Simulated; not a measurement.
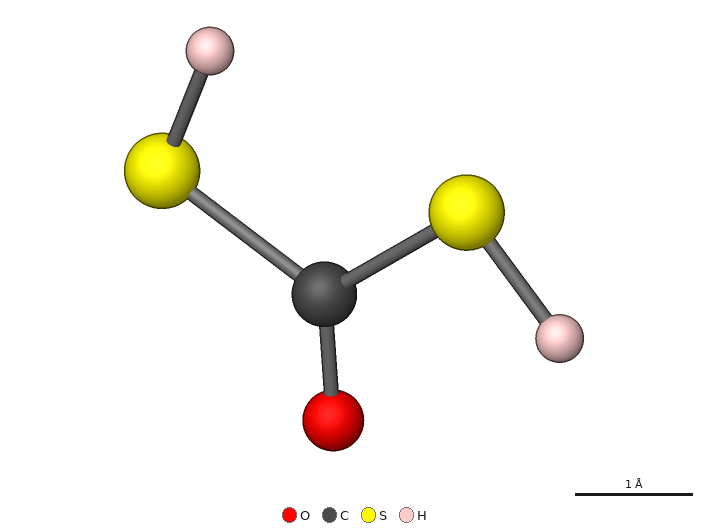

Every bond is drawn as one stick, whatever its order.

The geometry was computed by an optimisation with PBE0-D4/def2-TZVP. No frequency run is at hand to confirm it as a minimum.

Description:

It has 6 atoms: 1 carbon, 2 hydrogen, 1 oxygen and 2 sulfur (CH₂OS₂). The point group is Cs. All atoms lie on one plane. Coordination: 1 C trigonal planar; 2 S bent.

The parts below concern this one geometry. Atoms keep their numbers from picture to picture.

## Electronic properties

No frequency run is at hand to confirm it as a minimum. Level of theory: RKS PBE0-D4/def2-TZVPP.

What does the calculation give?

- HOMO energy (Kohn–Sham orbital): −7.99 eV
- LUMO energy (Kohn–Sham orbital): −0.92 eV
- HOMO–LUMO gap: 7.07 eV

## Charges

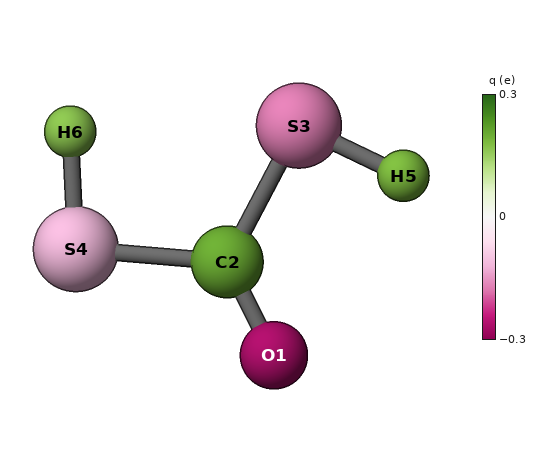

Atoms are coloured by their Mulliken charges. No frequency run is at hand to confirm it as a minimum. Level of theory: RKS PBE0-D4/def2-TZVP.

> Which atom carries the highest charge (most positive or least negative)?

C2 (0.20 e).

> And the lowest?

O1 (−0.26 e).

Give the Mulliken charges atom by atom.

```csv
atom,value (e)
O1,−0.26
C2,0.20
S3,−0.17
S4,−0.11
H5,0.18
H6,0.17
```

## Dipole moment

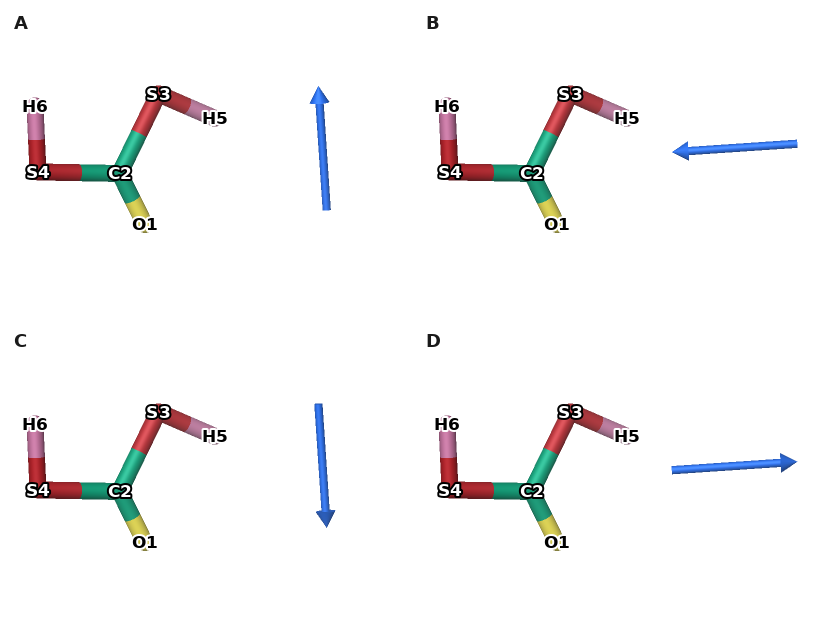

The same molecule four times, each with an arrow. No frequency run is at hand to confirm it as a minimum. Properties computed with RKS PBE0-D4/def2-TZVP.

> Which arrow points along the dipole moment, from the negative to the positive end?

A. The dipole moment is 2.26 D; it points from the side of O1 to the side of S3, H6 (the outermost atoms at the two ends).

Mulliken values depend strongly on the basis set and can even reverse the polarity of a bond.

Wall-clock times with 6 atoms in the input: PBE0-D4/def2-TZVPP, 3.1 s; PBE0-D4/def2-TZVP, 22 s. They ran on 2 threads of Arm Neoverse V1. Launch command: `dft run in.yaml --threads 2 --pin off --events-out ev --progress --plain --max-ram 4352MiB`. Each time covers all that its run computed. The hosts were shared, and the program was a development build.
